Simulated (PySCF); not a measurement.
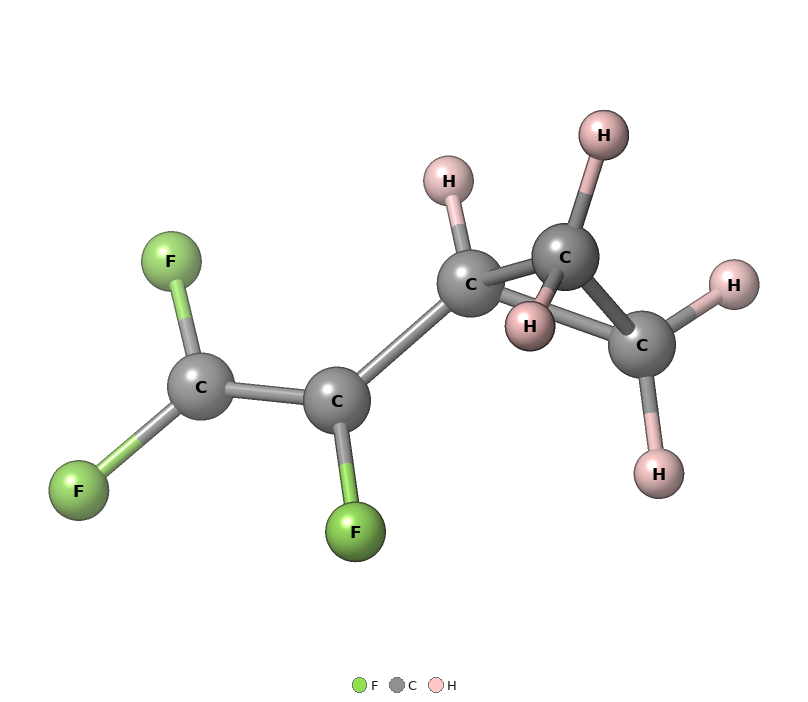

Distant atoms are faded towards the background colour. The computed structure is the end point of a GFN2-xTB optimisation. No frequency run is at hand to confirm it as a minimum.

### List the symmetry elements and name the point group.

It has 1 mirror plane, so the point group is Cs. The group has 2 operations. The geometry is achiral, and symmetry allows a dipole moment.

The B3LYP/pcJ-1 indirect spin-spin coupling run behind this (13 atoms in its input) needed 69 s of wall time on one thread (processor not recorded).
